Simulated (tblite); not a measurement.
Geometry relaxation of Si2NH4Cl

Si2NH4Cl, SMILES [SiH3]N[Si]Cl, computed with GFN2-xTB geometry optimisation, gas phase (tblite 0.8.0).

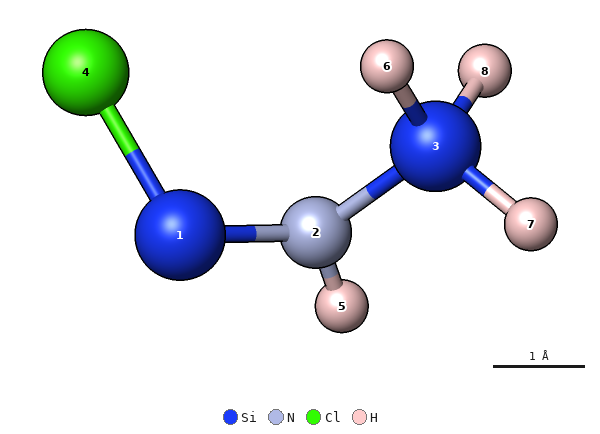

**Figure 1.** The starting structure (ball-and-stick view, seen at a tilt; atoms are numbered from 1 in the order of the input).

The input:
```
{"job": {"kind": "relax", "xc": "GFN2-xTB", "basis": "xTB"}, "charge": 0, "multiplicity": 1}
Si     1.698141     0.823164     0.659166
N      0.301795     0.806197    -0.381819
Si    -0.979647    -0.373474     0.018605
Cl     2.958197    -0.800334     0.207944
H     -0.023676     1.669887    -0.794302
H     -0.450877    -1.370206     0.956595
H     -2.171759     0.287154     0.562411
H     -1.324739    -1.066249    -1.218742
```

The first line tells a small driver script what to run in tblite; the rest is the geometry in Å.

Hardware: 1 CPU thread, shared host.

Launched with:
```bash
OMP_NUM_THREADS=1 python <driver script> task.json out
```

The program's output:
```
step      E/eV     max force
  0    -354.01583    1.349
  1    -354.04968    0.576
  2    -354.08647    0.743
  3    -354.11870    0.970
  4    -354.18721    0.684
  5    -354.19911    0.300
  6    -354.20743    0.279
  7    -354.21386    0.229
  8    -354.21871    0.256
  9    -354.22361    0.283
 10    -354.23042    0.301
 11    -354.23891    0.336
 12    -354.24751    0.283
 13    -354.25334    0.204
 14    -354.25639    0.193
 15    -354.26040    0.211
 16    -354.27004    0.430
 17    -354.28719    0.681
 18    -354.30308    0.669
 19    -354.31424    0.339
 20    -354.31868    0.208
 21    -354.32033    0.347
 22    -354.32446    0.206
 23    -354.33220    0.158
 24    -354.34021    0.223
 25    -354.34676    0.221
 26    -354.35057    0.170
 27    -354.35314    0.123
 28    -354.35477    0.091
 29    -354.35623    0.085
 30    -354.35715    0.069
 31    -354.35764    0.092
 32    -354.35804    0.070
 33    -354.35844    0.071
 34    -354.35937    0.074
 35    -354.35978    0.053
 36    -354.36004    0.032
 37    -354.36011    0.034
 38    -354.36020    0.034
 39    -354.36036    0.042
 40    -354.36060    0.050
 41    -354.36086    0.045
 42    -354.36105    0.042
 43    -354.36120    0.045
 44    -354.36142    0.050
 45    -354.36184    0.079
 46    -354.36257    0.105
 47    -354.36342    0.096
 48    -354.36398    0.051
 49    -354.36419    0.038
 50    -354.36430    0.037
 51    -354.36452    0.051
 52    -354.36507    0.083
 53    -354.36650    0.124
 54    -354.36885    0.233
 55    -354.37098    0.327
 56    -354.37499    0.216
 57    -354.37781    0.099
 58    -354.37798    0.155
 59    -354.37945    0.130
 60    -354.38019    0.121
 61    -354.38180    0.116
 62    -354.38517    0.098
 63    -354.38619    0.064
 64    -354.38651    0.049
 65    -354.38677    0.022
 66    -354.38684    0.022
 67    -354.38696    0.029
 68    -354.38704    0.029
 69    -354.38712    0.017
 70    -354.38714    0.015
 71    -354.38716    0.013
 72    -354.38718    0.014
 73    -354.38720    0.016
 74    -354.38722    0.012
 75    -354.38723    0.008
```

Trajectory as extended XYZ (Å, eV, eV/Å), 26 frames, from step=0 to step=75:
```
8
Properties=species:S:1:pos:R:3:forces:R:3 step=0 energy=-354.01583
Si    1.6981    0.8232    0.6592    0.3570   0.4200   0.0270
N     0.3018    0.8062   -0.3818   -0.6640  -1.0070   0.6030
Si   -0.9796   -0.3735    0.0186    0.4800   0.2940  -0.4440
Cl    2.9582   -0.8003    0.2079   -0.5000   0.1370  -0.1330
H    -0.0237    1.6699   -0.7943    0.1700  -0.1310   0.0610
H    -0.4509   -1.3702    0.9566    0.0360   0.2190   0.0180
H    -2.1718    0.2872    0.5624    0.1510   0.0580   0.0210
H    -1.3247   -1.0662   -1.2187   -0.0300   0.0110  -0.1530
8
Properties=species:S:1:pos:R:3:forces:R:3 step=3 energy=-354.11870
Si    1.7251    0.8612    0.6544    0.0380   0.2760  -0.1720
N     0.2738    0.7615   -0.3352    0.7670   0.5510   0.2210
Si   -0.9684   -0.3720   -0.0084   -0.6440  -0.5850   0.1930
Cl    2.9089   -0.7865    0.1959   -0.3790   0.0660  -0.0790
H    -0.0030    1.6351   -0.7795    0.1070  -0.3880   0.1330
H    -0.4477   -1.3478    0.9560    0.0290   0.1140  -0.0130
H    -2.1535    0.2904    0.5619    0.1240   0.0100  -0.0450
H    -1.3277   -1.0658   -1.2352   -0.0420  -0.0430  -0.2370
8
Properties=species:S:1:pos:R:3:forces:R:3 step=6 energy=-354.20743
Si    1.7710    0.9453    0.6359    0.1690   0.1620   0.0000
N     0.2947    0.7369   -0.2488   -0.1110   0.0140   0.0080
Si   -0.9924   -0.4119   -0.0268    0.1840   0.0490   0.0420
Cl    2.8084   -0.7697    0.1721   -0.0600  -0.1460   0.0130
H     0.0288    1.5655   -0.7547   -0.0960   0.0960  -0.0850
H    -0.4393   -1.3191    0.9606    0.0190  -0.2540   0.1140
H    -2.1273    0.2997    0.5575   -0.1280   0.0380  -0.0500
H    -1.3365   -1.0707   -1.2859    0.0240   0.0410  -0.0430
8
Properties=species:S:1:pos:R:3:forces:R:3 step=9 energy=-354.22361
Si    1.7958    0.9778    0.6263   -0.0070  -0.0640  -0.2070
N     0.2982    0.7512   -0.2354   -0.0740   0.0430   0.0720
Si   -0.9790   -0.4183   -0.0151    0.0540   0.0250   0.0110
Cl    2.7846   -0.7887    0.1723   -0.1020   0.0080   0.0780
H     0.0182    1.5670   -0.7623   -0.0320  -0.0250   0.0370
H    -0.4372   -1.3523    0.9752   -0.0770  -0.0140  -0.0920
H    -2.1402    0.3039    0.5469    0.1190  -0.1150  -0.1120
H    -1.3330   -1.0644   -1.2981    0.1190   0.1430   0.2130
8
Properties=species:S:1:pos:R:3:forces:R:3 step=12 energy=-354.24751
Si    1.8350    1.0166    0.5681   -0.1070  -0.1000  -0.2340
N     0.2875    0.7809   -0.2000    0.2160   0.1820   0.0140
Si   -0.9461   -0.4226    0.0073   -0.1900  -0.0970   0.1640
Cl    2.7258   -0.8186    0.1898   -0.0600   0.0150   0.0970
H    -0.0064    1.5669   -0.7662   -0.0130  -0.0420   0.1360
H    -0.4493   -1.4074    0.9791   -0.0460   0.1620  -0.1430
H    -2.1372    0.2873    0.5088    0.0900  -0.0720   0.0410
H    -1.3018   -1.0270   -1.2771    0.1090  -0.0490  -0.0740
8
Properties=species:S:1:pos:R:3:forces:R:3 step=15 energy=-354.26040
Si    1.8567    1.0353    0.5097    0.1300   0.0290  -0.0630
N     0.2871    0.7988   -0.1720   -0.1540  -0.1300  -0.0470
Si   -0.9388   -0.4277    0.0239    0.0330   0.0910  -0.1830
Cl    2.6794   -0.8348    0.2105    0.0180  -0.0980   0.0920
H    -0.0212    1.5633   -0.7517   -0.0730   0.1370   0.0590
H    -0.4583   -1.4202    0.9696    0.0690  -0.0160   0.0750
H    -2.1276    0.2730    0.4960   -0.1240   0.0600   0.1590
H    -1.2698   -1.0117   -1.2762    0.1010  -0.0720  -0.0920
8
Properties=species:S:1:pos:R:3:forces:R:3 step=18 energy=-354.30308
Si    1.9353    1.0500    0.2526    0.1660  -0.0820  -0.0100
N     0.2693    0.8571   -0.1320   -0.3230  -0.3380  -0.0290
Si   -0.9324   -0.4150    0.0431    0.2820   0.0430  -0.6050
Cl    2.5629   -0.9268    0.3440   -0.0490   0.0670   0.0670
H    -0.1128    1.6239   -0.6609   -0.0230   0.2440   0.0720
H    -0.4708   -1.4465    0.9405    0.1410  -0.1060   0.2690
H    -2.1410    0.2345    0.5301   -0.1120   0.0710   0.0370
H    -1.1031   -1.0010   -1.3076   -0.0820   0.1020   0.1990
8
Properties=species:S:1:pos:R:3:forces:R:3 step=21 energy=-354.32033
Si    1.9362    1.0211    0.2174    0.0010   0.1320  -0.0380
N     0.2564    0.8466   -0.1502    0.0820   0.1070  -0.1050
Si   -0.9339   -0.4128    0.0079   -0.0710  -0.1260   0.3150
Cl    2.5647   -0.9274    0.3735   -0.0360  -0.1130   0.0530
H    -0.1214    1.6536   -0.6276    0.0120   0.0700   0.1290
H    -0.4600   -1.4285    0.9466    0.0280   0.0840   0.0170
H    -2.1456    0.2328    0.5525    0.1540  -0.0880  -0.1730
H    -1.0890   -1.0093   -1.3103   -0.1710  -0.0650  -0.1970
8
Properties=species:S:1:pos:R:3:forces:R:3 step=24 energy=-354.34021
Si    1.9547    1.0316    0.1493   -0.1380  -0.1720  -0.0340
N     0.2576    0.8608   -0.1549    0.1030   0.0240  -0.0260
Si   -0.9169   -0.4304    0.0166    0.1070   0.0310  -0.1660
Cl    2.5190   -0.9514    0.4143   -0.0550   0.1300   0.0150
H    -0.1403    1.6905   -0.5789   -0.0010  -0.0720   0.1460
H    -0.4479   -1.4348    0.9658    0.0360   0.0660  -0.0110
H    -2.1314    0.2147    0.5283    0.0200  -0.0200  -0.0670
H    -1.0874   -1.0049   -1.3308   -0.0730   0.0130   0.1440
8
Properties=species:S:1:pos:R:3:forces:R:3 step=27 energy=-354.35314
Si    1.9546    1.0077    0.0860    0.0270  -0.0490  -0.0100
N     0.2554    0.8603   -0.1800    0.1100   0.0380   0.0380
Si   -0.9020   -0.4401   -0.0066    0.0160   0.0620   0.0260
Cl    2.4893   -0.9560    0.4613   -0.0280   0.0470  -0.0100
H    -0.1527    1.7269   -0.5026   -0.0650  -0.0630   0.0410
H    -0.4263   -1.4054    0.9788    0.0360   0.0010  -0.0670
H    -2.1122    0.1964    0.5137   -0.0700   0.0310  -0.0480
H    -1.0987   -1.0136   -1.3407   -0.0260  -0.0670   0.0280
8
Properties=species:S:1:pos:R:3:forces:R:3 step=30 energy=-354.35715
Si    1.9687    0.9992    0.0415    0.0550   0.0020   0.0000
N     0.2635    0.8682   -0.1724   -0.0420  -0.0180   0.0210
Si   -0.8923   -0.4334   -0.0100   -0.0480  -0.0070   0.0430
Cl    2.4600   -0.9577    0.4839    0.0200   0.0130  -0.0140
H    -0.1716    1.7301   -0.4665    0.0180   0.0430   0.0100
H    -0.4173   -1.4006    0.9699    0.0330  -0.0290  -0.0150
H    -2.1143    0.1910    0.5014   -0.0270   0.0370  -0.0520
H    -1.0894   -1.0206   -1.3379   -0.0090  -0.0410   0.0070
8
Properties=species:S:1:pos:R:3:forces:R:3 step=33 energy=-354.35844
Si    1.9733    1.0013    0.0480   -0.0480   0.0230  -0.0200
N     0.2650    0.8677   -0.1676   -0.0330   0.0280   0.0050
Si   -0.8939   -0.4330   -0.0050   -0.0140  -0.0110  -0.0160
Cl    2.4621   -0.9545    0.4775    0.0370  -0.0260  -0.0020
H    -0.1704    1.7295   -0.4684    0.0550  -0.0240   0.0380
H    -0.4131   -1.4069    0.9677    0.0050   0.0070  -0.0180
H    -2.1198    0.1970    0.4909   -0.0090   0.0230  -0.0260
H    -1.0958   -1.0250   -1.3331    0.0070  -0.0200   0.0380
8
Properties=species:S:1:pos:R:3:forces:R:3 step=36 energy=-354.36004
Si    1.9700    0.9974    0.0413   -0.0150  -0.0010  -0.0110
N     0.2609    0.8658   -0.1672    0.0140   0.0070   0.0240
Si   -0.9012   -0.4321   -0.0061    0.0170   0.0080  -0.0060
Cl    2.4738   -0.9549    0.4793    0.0150  -0.0040  -0.0120
H    -0.1644    1.7372   -0.4497   -0.0100  -0.0040   0.0070
H    -0.4024   -1.4024    0.9600   -0.0260   0.0050   0.0190
H    -2.1275    0.2074    0.4760    0.0020   0.0030  -0.0070
H    -1.1017   -1.0422   -1.3238    0.0020  -0.0140  -0.0140
8
Properties=species:S:1:pos:R:3:forces:R:3 step=39 energy=-354.36036
Si    1.9710    0.9968    0.0305    0.0350  -0.0220   0.0050
N     0.2616    0.8680   -0.1613   -0.0220  -0.0050   0.0020
Si   -0.8989   -0.4313   -0.0078   -0.0190  -0.0210   0.0000
Cl    2.4721   -0.9563    0.4810    0.0110   0.0220  -0.0200
H    -0.1672    1.7383   -0.4401   -0.0070   0.0210   0.0030
H    -0.4044   -1.4006    0.9612   -0.0230   0.0020   0.0200
H    -2.1275    0.2082    0.4707    0.0120  -0.0010  -0.0140
H    -1.0992   -1.0469   -1.3245    0.0140   0.0050   0.0040
8
Properties=species:S:1:pos:R:3:forces:R:3 step=42 energy=-354.36105
Si    1.9724    0.9944    0.0217    0.0110  -0.0010   0.0060
N     0.2588    0.8711   -0.1472    0.0060  -0.0130  -0.0400
Si   -0.8986   -0.4329   -0.0092   -0.0220  -0.0120   0.0130
Cl    2.4835   -0.9556    0.4712   -0.0090   0.0140  -0.0200
H    -0.1696    1.7415   -0.4295    0.0070  -0.0080   0.0240
H    -0.4182   -1.3993    0.9701   -0.0080   0.0020   0.0140
H    -2.1273    0.2134    0.4566   -0.0150   0.0000  -0.0100
H    -1.0937   -1.0564   -1.3238    0.0300   0.0180   0.0140
8
Properties=species:S:1:pos:R:3:forces:R:3 step=45 energy=-354.36184
Si    1.9742    0.9911    0.0154   -0.0620   0.0470  -0.0120
N     0.2573    0.8692   -0.1454    0.0420  -0.0290  -0.0160
Si   -0.9026   -0.4353   -0.0073    0.0500   0.0500   0.0140
Cl    2.4947   -0.9527    0.4580   -0.0150  -0.0350  -0.0100
H    -0.1704    1.7447   -0.4142    0.0090  -0.0330   0.0240
H    -0.4325   -1.3971    0.9817   -0.0010   0.0020   0.0140
H    -2.1316    0.2184    0.4418   -0.0410   0.0040   0.0000
H    -1.0817   -1.0622   -1.3202    0.0180  -0.0070  -0.0150
8
Properties=species:S:1:pos:R:3:forces:R:3 step=48 energy=-354.36398
Si    1.9807    0.9903   -0.0338   -0.0500   0.0110   0.0060
N     0.2603    0.8639   -0.1309    0.0150   0.0010   0.0200
Si   -0.9031   -0.4380   -0.0010    0.0350   0.0300   0.0000
Cl    2.5077   -0.9504    0.4200   -0.0250  -0.0350  -0.0160
H    -0.1788    1.7487   -0.3404    0.0050   0.0090  -0.0050
H    -0.4820   -1.3872    1.0240    0.0120   0.0220  -0.0010
H    -2.1481    0.2307    0.3843   -0.0030  -0.0150  -0.0040
H    -1.0294   -1.0817   -1.3123    0.0110  -0.0230   0.0020
8
Properties=species:S:1:pos:R:3:forces:R:3 step=51 energy=-354.36452
Si    1.9806    0.9900   -0.0533    0.0310  -0.0300   0.0280
N     0.2614    0.8665   -0.1204   -0.0310   0.0290  -0.0050
Si   -0.8984   -0.4369   -0.0013   -0.0270  -0.0230  -0.0040
Cl    2.5021   -0.9541    0.4123   -0.0270   0.0030  -0.0290
H    -0.1821    1.7519   -0.3165    0.0070   0.0280  -0.0090
H    -0.4909   -1.3810    1.0330    0.0200   0.0120   0.0100
H    -2.1499    0.2307    0.3654    0.0020  -0.0120  -0.0040
H    -1.0153   -1.0910   -1.3094    0.0260  -0.0070   0.0130
8
Properties=species:S:1:pos:R:3:forces:R:3 step=54 energy=-354.36885
Si    1.9711    0.9767   -0.1508    0.1430  -0.0640   0.0710
N     0.2550    0.8995   -0.0416   -0.0940   0.0340  -0.1010
Si   -0.8752   -0.4320    0.0092   -0.1900  -0.1340  -0.0100
Cl    2.4446   -0.9955    0.2723   -0.0190   0.0420  -0.0490
H    -0.1917    1.7974   -0.1531   -0.0120   0.0150   0.0180
H    -0.5709   -1.3162    1.1353    0.0190   0.0560  -0.0380
H    -2.1799    0.2180    0.2049    0.1090  -0.0440  -0.0270
H    -0.8456   -1.1719   -1.2664    0.0440   0.0970   0.1360
8
Properties=species:S:1:pos:R:3:forces:R:3 step=57 energy=-354.37781
Si    1.9638    0.9681   -0.1526    0.0100   0.0180   0.0490
N     0.2443    0.9182   -0.0334    0.0330  -0.0220  -0.0400
Si   -0.8684   -0.4327    0.0264   -0.0180   0.0600  -0.0060
Cl    2.3706   -1.0280    0.1688    0.0380  -0.0590  -0.0250
H    -0.1870    1.8264   -0.0994   -0.0970   0.0100   0.0200
H    -0.5921   -1.2717    1.1897    0.0140   0.0190   0.0300
H    -2.1919    0.1828    0.1293    0.0170   0.0190   0.0010
H    -0.7319   -1.1872   -1.2190    0.0020  -0.0460  -0.0290
8
Properties=species:S:1:pos:R:3:forces:R:3 step=60 energy=-354.38019
Si    1.9606    0.9654   -0.1419    0.0050   0.0580   0.0370
N     0.2403    0.9198   -0.0271    0.0580  -0.0700  -0.0330
Si   -0.8735   -0.4313    0.0291    0.0590   0.0340  -0.0170
Cl    2.3732   -1.0349    0.1232    0.0230  -0.0800  -0.0150
H    -0.1857    1.8307   -0.0792   -0.1160   0.0290   0.0190
H    -0.6067   -1.2532    1.2095   -0.0040   0.0340   0.0050
H    -2.1976    0.1839    0.0993   -0.0030   0.0190   0.0010
H    -0.7031   -1.2043   -1.2031   -0.0210  -0.0230   0.0040
8
Properties=species:S:1:pos:R:3:forces:R:3 step=63 energy=-354.38619
Si    1.9655    0.9722   -0.0866   -0.0030  -0.0080   0.0160
N     0.2429    0.9185   -0.0227    0.0270  -0.0110  -0.0170
Si   -0.8716   -0.4289    0.0277    0.0350  -0.0270   0.0450
Cl    2.3788   -1.0523    0.0216   -0.0160   0.0210  -0.0100
H    -0.2010    1.8230   -0.0394   -0.0090   0.0350  -0.0010
H    -0.6251   -1.2017    1.2465   -0.0280   0.0110  -0.0120
H    -2.1957    0.1894    0.0328   -0.0180   0.0220   0.0230
H    -0.6865   -1.2441   -1.1700    0.0130  -0.0420  -0.0440
8
Properties=species:S:1:pos:R:3:forces:R:3 step=66 energy=-354.38684
Si    1.9656    0.9722   -0.0686    0.0160   0.0100   0.0040
N     0.2435    0.9186   -0.0226   -0.0140  -0.0050  -0.0070
Si   -0.8689   -0.4315    0.0291    0.0090   0.0060  -0.0180
Cl    2.3733   -1.0544   -0.0091   -0.0100   0.0050  -0.0020
H    -0.2023    1.8228   -0.0365    0.0040   0.0150   0.0000
H    -0.6363   -1.1871    1.2594   -0.0090  -0.0200   0.0000
H    -2.1949    0.1870    0.0248    0.0050   0.0080   0.0100
H    -0.6726   -1.2514   -1.1668   -0.0010  -0.0190   0.0110
8
Properties=species:S:1:pos:R:3:forces:R:3 step=69 energy=-354.38712
Si    1.9674    0.9744   -0.0513   -0.0140   0.0070   0.0000
N     0.2438    0.9194   -0.0280    0.0130   0.0060  -0.0090
Si   -0.8678   -0.4315    0.0265   -0.0090   0.0120   0.0020
Cl    2.3714   -1.0524   -0.0056   -0.0030  -0.0030   0.0010
H    -0.2005    1.8245   -0.0549   -0.0020  -0.0050   0.0040
H    -0.6289   -1.1937    1.2517   -0.0020  -0.0130   0.0020
H    -2.1932    0.1893    0.0410    0.0130   0.0040  -0.0010
H    -0.6847   -1.2540   -1.1696    0.0030  -0.0080   0.0010
8
Properties=species:S:1:pos:R:3:forces:R:3 step=72 energy=-354.38718
Si    1.9675    0.9755   -0.0539   -0.0010  -0.0040   0.0000
N     0.2443    0.9201   -0.0294   -0.0090   0.0060  -0.0010
Si   -0.8676   -0.4306    0.0271    0.0040  -0.0130   0.0010
Cl    2.3700   -1.0525   -0.0041   -0.0030   0.0070   0.0000
H    -0.2011    1.8249   -0.0529    0.0040  -0.0070   0.0020
H    -0.6295   -1.1968    1.2512   -0.0040   0.0040  -0.0090
H    -2.1925    0.1904    0.0401    0.0090   0.0060   0.0020
H    -0.6837   -1.2549   -1.1683    0.0010   0.0010   0.0070
8
Properties=species:S:1:pos:R:3:forces:R:3 step=75 energy=-354.38723
Si    1.9668    0.9762   -0.0581    0.0010   0.0000  -0.0010
N     0.2439    0.9201   -0.0287    0.0020  -0.0070   0.0040
Si   -0.8667   -0.4316    0.0272   -0.0010  -0.0040  -0.0030
Cl    2.3691   -1.0516   -0.0094   -0.0010   0.0010  -0.0010
H    -0.2019    1.8246   -0.0435   -0.0020   0.0040  -0.0020
H    -0.6360   -1.1955    1.2537    0.0000   0.0010  -0.0020
H    -2.1895    0.1934    0.0334    0.0000   0.0010   0.0010
H    -0.6783   -1.2595   -1.1647    0.0010   0.0020   0.0040
```

Key numbers:

| quantity | value |
| --- | --- |
| outcome | converged |
| total energy | −354.3872 eV |
| wall time | 1.1 s |
| peak memory | 0.18 GiB |

Hardware: one thread of Arm Neoverse V2. The machine was shared with other jobs.
